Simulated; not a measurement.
**BHS (singlet): inputs that go wrong at distance B1–H3 = 1.467 Å**

2 inputs are run for BHS (singlet) as typed; the log has to tell whether the result can be used and what must change.

Program: an electronic-structure code, Gaussian basis. Level of theory: the settings change from run to run. These are calculated values, not measurements.

16 further runs of the same task are left out: 12 that didn't finish, 4 set aside as unsound or not needed.

## Step 1: The geometry

The geometry derives from a PBE0/def2-TZVP stationary point (not a proven minimum). One bond is set to the value named and the two fragments are kept rigid.

3 atoms, charge 0, spin multiplicity 1.

Atoms are counted from 1 here; the program's logs count them from 0.

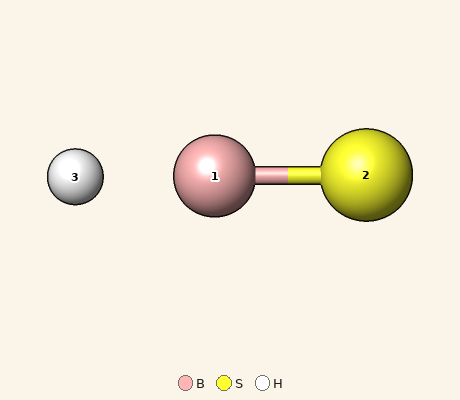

The geometry (boron pink, sulfur yellow, hydrogen white); atoms are numbered from 1 in the order of the file.

## Step 2: Attempt 1

Contents of in.yaml:

```yaml
crystal:
  periodic: [false, false, false]
  atoms:
    - {symbol: B, position_ang: [0.000000, 0.000000, 0.043600]}
    - {symbol: S, position_ang: [0.000000, 0.000000, -1.554200]}
    - {symbol: H, position_ang: [0.000000, 0.000000, 1.510600]}
basis:
  gaussian: {orbitals: 6-31G}
correlation: {active_space: {window: {electrons: 2, orbitals: 2}}}
scf: {omitted_lower_state_checks: [cluster_reference]}
magnetization: {spin_polarized: true, initial_magnetization: 0}
```

Command:

```bash
dft run in.yaml --threads 1 --pin off --events-out ev --progress --plain --max-ram 2393MiB
```

Output:

```text
Error: invalid value for `correlation.active_space`: it starts from restricted Hartree–Fock orbitals; set hamiltonian.xc: hf without magnetization.spin_polarized
```

Run time: 0.03 s. Hardware: 1 thread of Arm Neoverse V2, shared host.

What is wrong: The run was refused. An active space is asked on unrestricted orbitals. Fix: drop spin_polarized: true.

## Step 3: Attempt 2

Contents of in.yaml:

```yaml
crystal:
  periodic: [false, false, false]
  atoms:
    - {symbol: B, position_ang: [0.000000, 0.000000, -1.554200]}
    - {symbol: S, position_ang: [0.000000, 0.000000, -1.554200]}
    - {symbol: H, position_ang: [0.000000, 0.000000, 1.510600]}
basis:
  gaussian: {orbitals: 6-31G}
magnetization: {spin_polarized: false}
correlation: {method: mp2, electrons: valence}
output: {forces: true}
```

Launched as before.

Output:

```text
Error: two nuclei lie on one point
```

It took 0.03 s on 1 thread of Arm Neoverse V2, shared host.

Diagnosis: The run was refused. One atom lies on top of another. The shortest distance is 0.00 Å, against 1.47 Å in the geometry of step 1. Cure: restore its position.

## Step 4: How the runs ended

```tsv
attempt	level	ended	cause	time
1	CASSCF(2,2)/6-31G	refused	an active space is asked on unrestricted orbitals	0.03 s
2	MP2 on RHF/6-31G	refused	one atom lies on top of another	0.03 s
```

2 refused.
